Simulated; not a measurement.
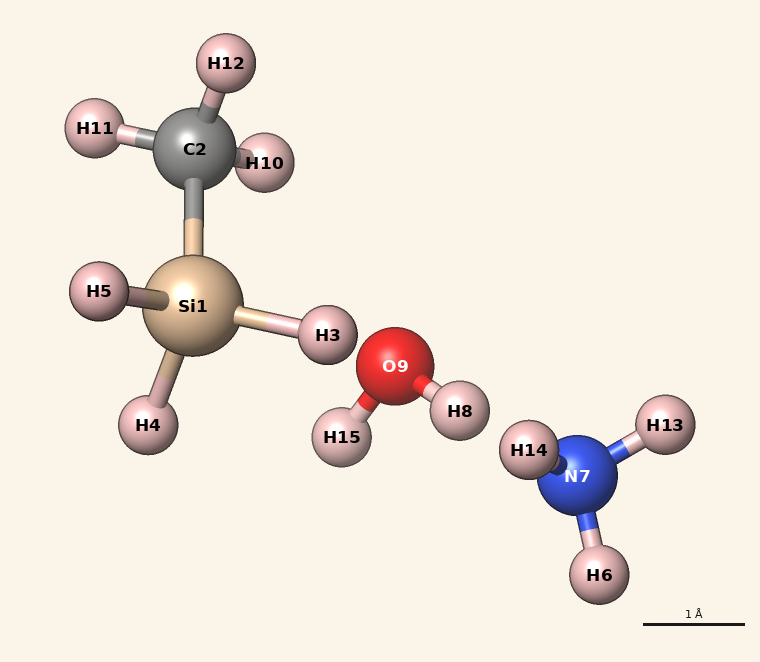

The computed structure is the end point of a PBE0-D4/def2-TZVP optimisation.

Which hydrogen bonds does the structure hold? Count O, N, F, S and Cl donors.

```
   D–H···A  D–H (Å)  H···A (Å)  angle (°)            kind
O9–H8···N7     0.98       1.89        171  intermolecular
```

Timing: the PBE0-D4/def2-TZVP run behind this (15 atoms in its input) needed 2.1 min of wall time on 8 threads of Arm Neoverse V2. The host was shared with other jobs. The program was a development build.
